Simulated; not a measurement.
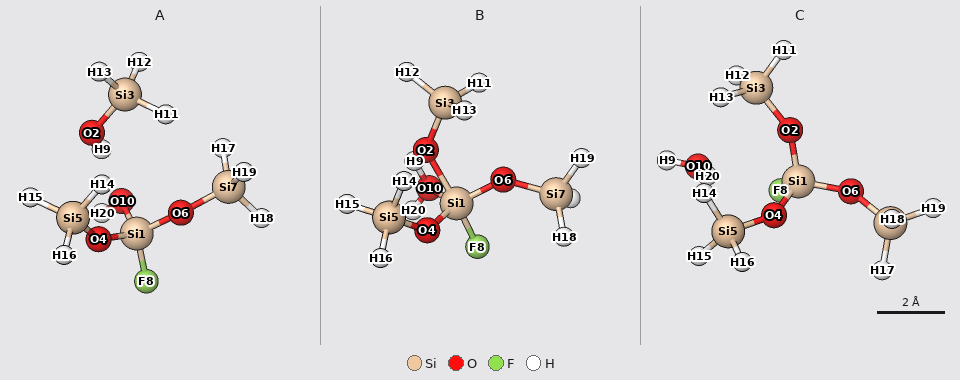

Three geometries of Si4H11O4F: a saddle point and the two relaxed ends that it joins, in shuffled order. Style: ball-and-stick. Shown at a tilt. Sticks join atoms that are closer than about 1.2 times the sum of their covalent radii (a little more with hydrogen).

Stationary points at PBE0-D4/def2-TZVP, single-point energies with CCSD(T)/CBS, PBE-QIDH, r2SCAN0-D4, wB97M-V, B2PLYP, B3LYP-D4 (def2-TZVPP where no basis is named). The energies are electronic, without zero-point or thermal terms, and both ends are the relaxed geometries reached downhill from the saddle, with any fragments still in contact. CCSD(T)/CBS stands for a frozen-core estimate: MP2 correlation extrapolated from def2-TZVPP and def2-QZVPP, CCSD(T) minus MP2 from the smaller set.

Q: Which frame is the transition state, what reaction does it lead through, and what barrier is to be expected?

A: Frame B is the saddle point. Counted by bonded pieces, C holds H₂O + Si₄H₉O₃F and A holds SiH₄O + Si₃H₇O₃F. From C over the saddle to A, bonds form: Si1–O10 (3.09 → 1.80 → 1.64 Å), O2–H9 (3.92 → 1.29 → 0.97 Å). Bonds break: Si1–O2 (1.60 → 1.88 → 3.35 Å), H9–O10 (0.96 → 1.13 → 1.91 Å). The saddle has one imaginary mode, 932i cm⁻¹. With CCSD(T)/CBS the barrier is 1.39 eV from C and 1.18 eV from A, and A lies 0.21 eV above C.

```tsv
level	barrier from C (eV)	barrier from A (eV)	A less C (eV)
CCSD(T)/CBS	1.39	1.18	0.21
PBE-QIDH	1.31	1.12	0.19
r2SCAN0-D4	1.31	1.12	0.19
wB97M-V	1.31	1.12	0.19
B2PLYP	1.43	1.25	0.19
B3LYP-D4	1.42	1.26	0.16
```

Against CCSD(T)/CBS, B3LYP-D4 comes closest on the barrier from C (+0.03 eV) and wB97M-V misses most (−0.08 eV).

Limits of the set-up: the start holds two separate molecules, 2.3 Å apart at their closest, whose relative position is a soft coordinate.

Run times: 17 of the runs behind this (inputs of 20 atoms) took 1.9 s to 5.1 min of wall time each (median 3.7 s), on one NVIDIA H100 GPU, with 4 threads of AMD EPYC 7R13. For example: B3LYP-D4/def2-TZVPP (3 runs), 1.9 to 4.1 s each; r2SCAN0-D4/def2-TZVPP (3 runs), 2.2 to 3.4 s each; wB97M-V/def2-TZVPP (3 runs), 5 to 8 s each; PBE0-D4/def2-TZVP vibrational analysis (2 runs), 2.8 to 5.1 min each. This isn't a like-for-like benchmark. The hosts and some GPUs were shared with other jobs. The program was a development build.
